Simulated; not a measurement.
# What passes: linear K chain; one atom replaced by Co

The transmission of a linear K chain; one atom replaced by Co, at zero bias (PBE). The grey steps count the channels that the perfect lead has open at each energy, the most that could pass.

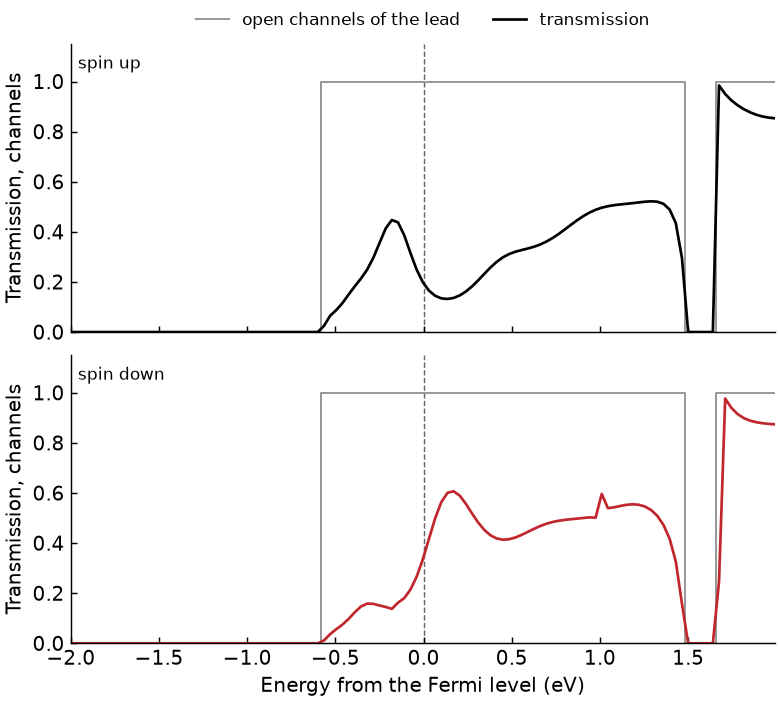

At the Fermi level 0.200 of one spin-up and 0.334 of one spin-down channel get through, together 0.267 G₀ (G₀ = 2e²/h, both spins of one channel) at low temperature; averaged over the energies that count at 300 K it is 0.280 G₀. The leads are straight, evenly spaced chains, which a free chain of such atoms needn't be.

Unless a measurement is named, the values are calculated.

Run time: 18 min on 4 threads of Arm Neoverse V1, shared host (SCF and transmission, PBE, spin-polarised, K13Co, 14 atoms, k-mesh 1×1×3, cutoff 420 eV).
